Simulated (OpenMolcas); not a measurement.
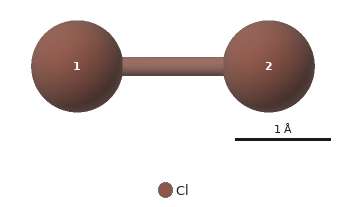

**Figure 1.** The structure as given in the input (ball-and-stick view, seen on its broad side; atoms are numbered from 1 in the order of the input). Bond lengths as drawn: Cl–Cl 2.02 Å.

**Single-point calculation of Cl₂**

- system: Cl₂, SMILES ClCl
- method: CASPT2/ANO-R3, sfX2C (OpenMolcas 26.06)

The geometry comes from this level: GFN2-xTB.

The input:
```
&GATEWAY
 Coord
 2
 angstrom
 Cl       0.859850      -0.286310       0.440860
 Cl      -0.859850       0.286310      -0.440860
 Basis
 ANO-R3
 Group
 NoSym
 RICD

&SEWARD

&RASSCF
 FileOrb
 $CurrDir/step2.RasOrb
 Spin
 1
 Nactel
 6 0 0
 Inactive
 14
 Ras2
 4
 OrbListing
 Nothing
 OrbAppear
 Compact

&CASPT2
 Imaginary
 0.2
```

Run on 1 thread of Arm Neoverse V1, 24 GiB of memory available, shared host.

Run as:
```bash
export MOLCAS_MEM=1860
pymolcas step3.inp > step3.log
```

The program's output:
```
--- Start Module: gateway ---

                                              &GATEWAY

                       available to each process: 1.9 GB of memory, 1 thread

++    Symmetry information:
      ---------------------

                    Character Table for C1

                             E
                    a        1  x, y, xy, Rz, z, xz, Ry, yz, Rx, I
--

++    Basis set information:
      ----------------------

      Basis set label: CL.ANO-R...6S5P4D3F1G.

      Electronic valence basis set:
      ------------------
      Associated Effective Charge  17.000000 au
      Associated Actual Charge     17.000000 au
      Nuclear Model: Finite nucleus - Gaussian distribution
        Gaussian exponent, Xi/bohr**(-2):  3.84638E+08

      Shell  nPrim  nBasis  Cartesian Spherical Contaminant
         s      17       6        X
         p      11       5        X
         d       7       4                 X
         f       5       3                 X
         g       2       1                 X
--

++    Molecular structure info:
      -------------------------

                    ************************************************
                    **** Cartesian Coordinates / bohr, angstrom ****
                    ************************************************

     Center  Label                x              y              z                     x              y              z
        1      CL1              1.624881      -0.541047       0.833105              0.859850      -0.286310       0.440860
        2      CL2             -1.624881       0.541047      -0.833105             -0.859850       0.286310      -0.440860
--

            Nuclear Potential Energy             75.87383410 au

--- Stop Module: gateway /rc=_RC_ALL_IS_WELL_ ---
--- Module gateway spent 2 seconds ---

--- Start Module: seward ---

                                              &SEWARD

                       available to each process: 1.9 GB of memory, 1 thread

               SEWARD will generate:
                  Multipole Moment integrals up to order  2
                  Kinetic Energy integrals
                  Nuclear Attraction integrals (finite nuclei - Gaussian type)
                  One-Electron Hamiltonian integrals
                  Velocity integrals
                  Relativistic X2C integrals
                  Orbital angular momentum around (  0.0000   0.0000  -0.0000 )
                  Velocity quadrupole around (  0.0000   0.0000  -0.0000 )
                  Atomic mean-field integrals
                  RI decomposed two-electron repulsion integrals stored Cholesky style
                   - acCD auxiliary basis
                   - CD Threshold:   1.00E-04

                   Integrals are discarded if absolute value <: 1.00E-14
                   Integral cutoff threshold is set to       <: 1.00E-16

            Nuclear Potential Energy             75.87383410 au

      Basis set specifications :
      Symmetry species         a
      Basis functions          142

--- Stop Module: seward /rc=_RC_ALL_IS_WELL_ ---
--- Module seward spent 8 seconds ---

--- Start Module: rasscf ---

                                              &RASSCF

                       available to each process: 1.9 GB of memory, 1 thread

      Header of the ONEINT file:
      --------------------------

      OrdInt status: non-squared

      Cartesian coordinates in angstrom:
      -----------------------------------------------------
      No.  Label        X            Y            Z
      -----------------------------------------------------
       1   CL1        0.85985000  -0.28631000   0.44086000
       2   CL2       -0.85985000   0.28631000  -0.44086000
      -----------------------------------------------------
      Nuclear repulsion energy =   75.87383410

++    Wave function specifications:
      -----------------------------

      Number of closed shell electrons          28
      Number of electrons in active shells       6
      Max number of holes in RAS1 space          0
      Max nr of electrons in RAS3 space          0
      Number of inactive orbitals               14
      Number of active orbitals                  4
      Number of secondary orbitals             124
      Spin quantum number                      0.0
      State symmetry                             1
--

++    Orbital specifications:
      -----------------------

      Symmetry species                           1
                                                 a
      Frozen orbitals                            0
      Inactive orbitals                         14
      Active orbitals                            4
      RAS1 orbitals                              0
      RAS2 orbitals                              4
      RAS3 orbitals                              0
      Secondary orbitals                       124
      Deleted orbitals                           0
      Number of basis functions                142
--

++    CI expansion specifications:
      ----------------------------

      Number of CSFs                            10
      Number of spin combinations               10
      Number of determinants                    16
      Number of root(s) required                 1
      Root chosen for geometry opt.              1
      CI root used                               1

      highest root included in the CI            1
      max. size of the explicit Hamiltonian     10
--

++    Optimization specifications:
      ----------------------------

      RASSCF algorithm: LK RI/DF
      Maximum number of macro iterations       200
      Maximum number of SX iterations          100
      Threshold for RASSCF energy            1.000E-08
      Threshold for max MO rotation          1.000E-01
      Threshold for max BLB element          1.000E-04
      Level shift parameter                  5.000E-01
      Make Quasi-Newton update
--

      The MO-coefficients are taken from the file:
      step2.RasOrb
      Title: RASSCF average (pseudo-natural) orbitals

      Total molecular charge    0.00

      ************************************************************************************************************************
      *                                            Wave function control section                                             *
      ************************************************************************************************************************

                                         RASSCF iterations: Energy and convergence statistics
                                         ----------------------------------------------------

          iter iter root      energy       change     param      element    value   shift minimum  type update hh:mm:ss
 Nr of preliminary CI iterations:   1
        1   1    3    1  -921.85514677    0.00E+00  -4.13E-06   12  18 1  1.24E-06   0.00   0.00    SX    NO    0:00:01
        2   1    2    1  -921.85514677   -2.94E-11  -7.41E-06   12  18 1  3.83E-07   0.00   0.00    SX    NO    0:00:00
        3   1    2    1  -921.85514677    8.64E-12  -1.20E-05   12  18 1  1.17E-07   0.00   0.00    SX    NO    0:00:00
        4   1    2    1  -921.85514677    2.73E-12  -2.00E-05   12  18 1  4.99E-08   0.00   0.00    SX    NO    0:00:00
      Convergence after  4 iterations
        5   1    2    1  -921.85514677   -1.14E-12  -2.00E-05   12  17 1 -5.66E-08   0.00   0.00    SX    NO    0:00:00

      ************************************************************************************************************************
                                                      Wave function printout:
                       occupation of active orbitals, and spin coupling of open shells (u,d: Spin up or down)
      ************************************************************************************************************************

      Note: transformation to natural orbitals
      has been made, which may change the order of the CSFs.

      printout of CI-coefficients larger than  0.05 for root  1
      energy=    -921.855147
      conf/sym  1111     Coeff  Weight
             1  2220  -0.98667 0.97352
            10  0222   0.15802 0.02497

      Natural orbitals and occupation numbers for root  1
      sym 1:   1.950061   1.997840   1.999142   0.052956

      ************************************************************************************************************************
      *                                                    Final results                                                     *
      ************************************************************************************************************************

++    Final optimization conditions:
      ------------------------------

      Average CI energy                            -921.85514677
      RASSCF energy for state  1                   -921.85514677
      Super-CI energy                                -0.00000000
      RASSCF energy change                           -0.00000000
      Max change in MO coefficients               1.456E-05
      Max non-diagonal density matrix element    -1.999E-05
      Maximum BLB matrix element                 -5.663E-08
      (orbital pair  12,  17 in symmetry   1)
      Norm of electronic gradient            1.401E-07
--

      Final state energy(ies):
      ------------------------

::    RASSCF root number  1 Total energy:   -921.85514677
      Von Neumann Entropy (Root   1) =  0.17647

      Mulliken population analysis for root number:  1
      -----------------------------------------------

++    Molecular charges:
      ------------------

      Mulliken charges per centre
      ---------------------------

                CL1     CL2
      Total   17.0000 17.0000

      N-E     -0.0000  0.0000

      Total electronic charge=   34.000000

      Total            charge=   -0.000000
--

      Expectation values of various properties for root number:  1
      -----------------------------------------------------------

++    Molecular properties:
      ---------------------

      Charge (e):
                      =   -0.0000
      Dipole Moment (debye):
      Origin of the operator (angstrom)=    0.0000    0.0000   -0.0000
                   X= -1.2418E-07               Y=  1.0843E-08               Z= -2.6850E-08           Total=  1.2751E-07
      Quadrupole Moment (debye*angstrom):
      Origin of the operator (angstrom)=    0.0000    0.0000   -0.0000
                  XX= -2.2966E+01              XY= -8.2183E-01              XZ=  1.2663E+00              YY= -2.5163E+01
                  YZ= -4.2323E-01              ZZ= -2.4788E+01
      In traceless form (debye*angstrom)
                  XX=  2.0094E+00              XY= -1.2328E+00              XZ=  1.8995E+00              YY= -1.2861E+00
                  YZ= -6.3485E-01              ZZ= -7.2330E-01
--

      LoProp population analysis for root number:  1
      -----------------------------------------------

++    LoProp analysis:
      ----------------

++    Static properties:
      ------------------

      LoProp Charges per center

                   CL1      CL2
      Nuclear     17.0000  17.0000
      Electronic -17.0000 -17.0000

      Total       -0.0000   0.0000
--

      Natural Bond Order analysis for root number:  1

++    Natural Bond Order analysis
      ---------------------------
      Based on LoProp computed density
      -------------------------------------------------------------------------------------
      Atom A       Atom B       Bond Order
      -------------------------------------------------------------------------------------
      NBO located      0.999 non-bonded electrons on atom CL1
      NBO located      1.000 non-bonded electrons on atom CL1
      NBO located      1.000 non-bonded electrons on atom CL1
      NBO located      1.000 non-bonded electrons on atom CL1
      NBO located      1.000 non-bonded electrons on atom CL1
      NBO located      0.999 non-bonded electrons on atom CL2
      NBO located      1.000 non-bonded electrons on atom CL2
      NBO located      1.000 non-bonded electrons on atom CL2
      NBO located      1.000 non-bonded electrons on atom CL2
      NBO located      1.000 non-bonded electrons on atom CL2
      The remaining    7.148 electrons are to be considered as diffuse
--

--

      Average orbitals are written to the RASORB file
      Natural orbitals for root   1 are written to the RASORB.1 file
      Spin density orbitals for root   1 are written to the SPDORB.1 file

--- Stop Module: rasscf /rc=_RC_ALL_IS_WELL_ ---
--- Module rasscf spent 8 seconds ---

--- Start Module: caspt2 ---

                                              &CASPT2

                       available to each process: 1.9 GB of memory, 1 thread

++    Wave function specifications:
      -----------------------------

      Number of closed shell electrons           8
      Number of electrons in active shells       6
      Max number of holes in RAS1 space          0
      Max number of electrons in RAS3 space      0
      Number of inactive orbitals                4
      Number of active orbitals                  4
      Number of secondary orbitals             124
      Spin quantum number                      0.0
      State symmetry                             1
      Number of CSFs                            10
      Number of CASSCF root(s) available         1
      CASPT2 state passed to geometry opt.       1
      A file JOBMIX will be created
      This is a CASSCF or RASSCF reference function
--

++    Orbital specifications:
      -----------------------

      Symmetry species                           1
                                                 a
      Frozen orbitals                           10
      Inactive orbitals                          4
      Active orbitals                            4
      Secondary orbitals                       124
      Deleted orbitals                           0
      Number of basis functions                142
--

++    CASPT2 specifications:
      ----------------------

      Type of calculation                        SS-CASPT2
      Fock operator                              state-specific
      IPEA shift                                 0.25
      Real shift                                 0.00
      Imaginary shift                            0.20
      The input orbitals will be transformed to quasi-canonical
--

--------------------------------------------------------------------------------
 Estimated memory requirements:
  POLY3 :                   250490
  RHS:                      567696
  SIGMA :                   746000
  PRPCTL:                        0
 Available workspace:    232473311

++ CASPT2 computation for group   1

********************************************************************************
 Multi-State initialization phase begins for group   1
--------------------------------------------------------------------------------
********************************************************************************
 Compute H0 matrices for state    1
--------------------------------------------------------------------------------
--------------------------------------------------------------------------------
 H0 matrices have been computed.

********************************************************************************
  CASPT2 EQUATION SOLUTION
--------------------------------------------------------------------------------

  Total nr of CASPT2 parameters:
   Before reduction:      524664
   After  reduction:      510906

 Variance of |WF0>:       1.6075844254

 The contributions to the second order correlation energy in atomic units.
-----------------------------------------------------------------------------------------------------------------------------
  IT.      VJTU        VJTI        ATVX        AIVX        VJAI        BVAT        BJAT        BJAI        TOTAL       RNORM
-----------------------------------------------------------------------------------------------------------------------------
   1    -0.000000   -0.001867   -0.010634   -0.034817   -0.012713   -0.078375   -0.162101   -0.092209   -0.392715    0.006603
   2    -0.000000   -0.001921   -0.010764   -0.035198   -0.012818   -0.078495   -0.162227   -0.092271   -0.393693    0.000771
   3    -0.000000   -0.001922   -0.010766   -0.035205   -0.012819   -0.078498   -0.162229   -0.092271   -0.393709    0.000115
   4    -0.000000   -0.001923   -0.010765   -0.035201   -0.012817   -0.078496   -0.162226   -0.092270   -0.393697    0.000016
   5    -0.000000   -0.001923   -0.010765   -0.035201   -0.012817   -0.078496   -0.162226   -0.092270   -0.393697    0.000002
-----------------------------------------------------------------------------------------------------------------------------

  FINAL CASPT2 RESULT:

      Reference energy:        -921.8551467716
      E2 (Non-variational):      -0.3936971687
      Shift correction:          -0.0021307943
      E2 (Variational):          -0.3958279630
      Total energy:            -922.2509747346
      Residual norm:              0.0000002671
      Reference weight:           0.88318

      Contributions to the CASPT2 correlation energy
      Active & Virtual Only:         -0.0892606193
      One Inactive Excited:          -0.1974268592
      Two Inactive Excited:          -0.1070096902

++ Denominators, etc.
--------------------------------------------------------------------------------------------------------------
 Report on small energy denominators, large coefficients, and large energy contributions.
CASE  SYMM ACTIVE-MIX  NON-ACTIVE INDICES          DENOMINATOR     RHS VALUE       COEFFICIENT     CONTRIBUTION
ATVX     1  Mu1.0006  Se1.025                       1.62545655     -0.08344446      0.05260279     -0.00438941
AIVX     1  Mu1.0005  In1.012 Se1.021               2.10377782      0.06025946     -0.02821548     -0.00170025
AIVX     1  Mu1.0005  In1.014 Se1.024               1.61028603     -0.08351145      0.05316996     -0.00444030
AIVX     1  Mu1.0007  In1.012 Se1.033               2.62836354      0.06483169     -0.02531797     -0.00164141
BVATP    1  Mu1.0001  Se1.025 Se1.025               1.74834400      0.04691278     -0.02648077     -0.00124229
BVATM    1  Mu1.0001  Se1.030 Se1.026               2.05574597      0.06761905     -0.03257973     -0.00220301
BVATM    1  Mu1.0001  Se1.031 Se1.027               2.05575240     -0.06768485      0.03261591     -0.00220760
BJATP    1  Mu1.0001  In1.013 Se1.030 Se1.027       2.05564448     -0.06737589      0.03245502     -0.00218669
BJATP    1  Mu1.0002  In1.014 Se1.030 Se1.027       2.05669146     -0.06781003      0.03267508     -0.00221570
BJATP    1  Mu1.0001  In1.013 Se1.031 Se1.026       2.05565072     -0.06756791      0.03256114     -0.00220009
BJATP    1  Mu1.0002  In1.014 Se1.031 Se1.026       2.05669769     -0.06762252      0.03257117     -0.00220254
BJATP    1  Mu1.0001  In1.013 Se1.034 Se1.025       2.25908997      0.06075899     -0.02668614     -0.00162142
BJATP    1  Mu1.0002  In1.014 Se1.035 Se1.024       2.26010681     -0.06078400      0.02668534     -0.00162204
BJATM    1  Mu1.0001  In1.014 Se1.025 Se1.024       1.74866895      0.05578370     -0.03148876     -0.00175656
BJATM    1  Mu1.0002  In1.013 Se1.027 Se1.026       2.04487502     -0.08547850      0.04140525     -0.00353926
BJATM    1  Mu1.0001  In1.014 Se1.027 Se1.026       1.80476890      0.05083907     -0.02782756     -0.00141473
BJATM    1  Mu1.0001  In1.014 Se1.031 Se1.030       2.06746716     -0.08466005      0.04056920     -0.00343459
BJAIP    1  Se1.024 In1.014 Se1.024 In1.014         1.74957014      0.04816482     -0.02717441     -0.00130885
BJAIM    1  Se1.026 In1.013 Se1.029 In1.014         2.05658869      0.06765041     -0.03259111     -0.00220480
BJAIM    1  Se1.027 In1.013 Se1.030 In1.014         2.05659512     -0.06758908      0.03255666     -0.00220047
--

   (Skipping property calculation,
    use PROP keyword to activate)
--

  Total CASPT2 energies:
::    CASPT2 Root  1     Total energy:   -922.25097473

  A NEW JOBIPH FILE NAMED 'JOBMIX' IS PREPARED.
********************************************************************************
--- Stop Module: caspt2 /rc=_RC_ALL_IS_WELL_ ---
--- Module caspt2 spent 4 seconds ---

.##################.
.# Happy landing! #.
.##################.

    Timing: Wall=23.76 User=22.33 System=1.42
```

Summary:

- outcome: converged
- total energy: −922.250975 hartree
- CASSCF energy: −921.855147 hartree
- basis functions: 142
- wall time: 24 s
- peak memory: 0.39 GiB
